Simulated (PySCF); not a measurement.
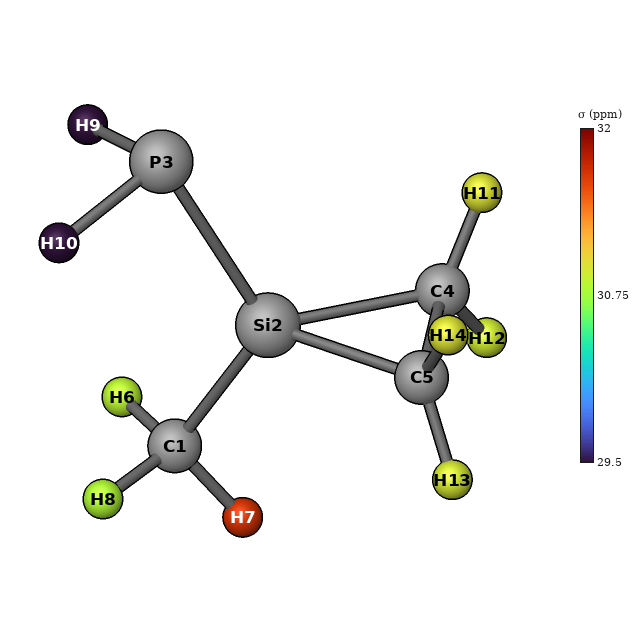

Atoms are coloured by their isotropic NMR shieldings (H only, the others grey). Computed geometry: PBE0-D3(BJ)/def2-SVP optimisation. No frequency run is at hand to confirm it as a minimum. Level of theory: GIAO PBE0/def2-SVP NMR shielding, non-relativistic, gas phase (PySCF 2.14.0).

List the isotropic NMR shieldings of the H atoms.

| atom | σ (ppm) |
| --- | --- |
| H6 | 30.84 |
| H7 | 31.66 |
| H8 | 30.81 |
| H9 | 29.50 |
| H10 | 29.51 |
| H11 | 30.97 |
| H12 | 30.92 |
| H13 | 30.94 |
| H14 | 30.97 |

Run time: the PBE0/def2-SVP NMR shielding run behind this (14 atoms in its input) took 9.4 s of wall time on one thread of Arm Neoverse V2, with a peak memory of 0.64 GiB. The host was shared with other jobs, which can slow a run.
